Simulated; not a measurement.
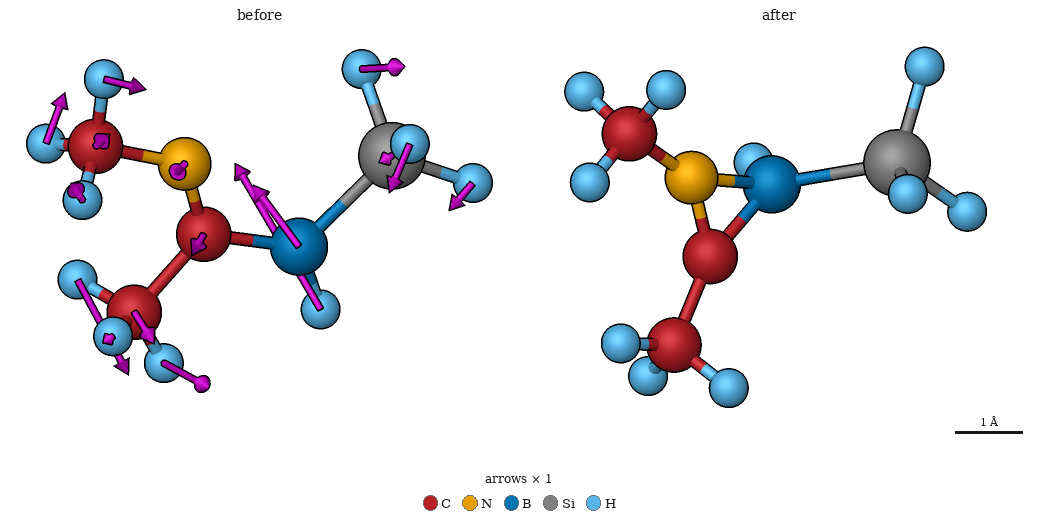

The structure of C3H10BNSi before (left) and after (right) a relaxation, at one scale. The purple arrows give the displacements, at their true length.

A ball-and-stick model, seen at a tilt.

The run was meant to prepare an end point of a later path (torsion) calculation, from a guessed geometry; whether the relaxed structure still is that end point isn't judged here.

The calculation used RKS PBE0-D4/def2-SVP.

Input
```yaml
crystal:
  periodic: [false, false, false]
  atoms:
    - { symbol: C, position_ang: [0.5167, -2.0757, 1.0043] }
    - { symbol: "N", position_ang: [-0.0755, -0.7301, 0.6762] }
    - { symbol: C, position_ang: [0.2267, -0.0262, -0.3723] }
    - { symbol: C, position_ang: [1.3447, -0.5069, -1.371] }
    - { symbol: B, position_ang: [-0.4148, 1.3706, -0.585] }
    - { symbol: Si, position_ang: [-1.7286, 2.0945, 0.6865] }
    - { symbol: H, position_ang: [0.2585, -2.7498, 0.1856] }
    - { symbol: H, position_ang: [1.6059, -1.95, 1.1324] }
    - { symbol: H, position_ang: [0.0117, -2.378, 1.9757] }
    - { symbol: H, position_ang: [1.4246, 0.2215, -2.1604] }
    - { symbol: H, position_ang: [0.9098, -1.4666, -1.802] }
    - { symbol: H, position_ang: [2.2681, -0.6779, -0.8536] }
    - { symbol: H, position_ang: [-0.1795, 2.0624, -1.5218] }
    - { symbol: H, position_ang: [-2.9008, 1.1726, 0.7737] }
    - { symbol: H, position_ang: [-2.1829, 3.3868, 0.239] }
    - { symbol: H, position_ang: [-1.1076, 2.23, 2.0369] }
basis:
  gaussian: { orbitals: def2-SVP }
hamiltonian:
  xc: pbe0
  dispersion: d4
relax:
  f_tol: 0.015
  max_steps: 40
```

Run as
```bash
dft run input.yaml --threads 2 --pin off --max-ram 3072MiB --backend cpu --events-out ev --progress --plain --runs-dir out
```

Question: What changed between the two?

Answer: The relaxation stopped without meeting its thresholds, so the last structure isn't shown to be converged. It used up its limit of 40 steps. The atom that moves furthest after the best rigid fit is H13 (2.67 Å). By element the largest moves are H 2.67 Å, B 1.20 Å, C 0.66 Å, N 0.58 Å, Si 0.28 Å. Near-neighbour distances that change, for instance: N2–B5 2.474 → 1.602 Å, C3–C4 1.574 → 1.472 Å, C1–N2 1.506 → 1.429 Å, Si6–H15 1.441 → 1.503 Å. Among the angles between lasting bonds that change: N2–C3–B5 120.2° → 67.4°, C4–C3–B5 118.8° → 158.6°, C1–N2–C3 124.7° → 138.1°. Among other motions, groups turn about C3–B5 by about 90°, B5–Si6 by about 70°, C3–C4 by about 55°. The energy falls by 95.6 kJ/mol in 38 accepted moves (39 points after the start). Largest force component: 3.2 eV/Å at the start, 0.088 eV/Å at the end. The line search rejected the trial step at point 37 of the run, counted from 0. The forces were under the threshold at step 7 (counted from 0), but the run went on from there.

The PBE0-D4/def2-SVP relaxation behind this (16 atoms in its input) lasted 1.9 min of wall time on 2 threads of Intel Xeon 6975P-C (Granite Rapids), with a peak memory of 0.41 GiB. The host was shared, so the time is rough. The program was a development build.
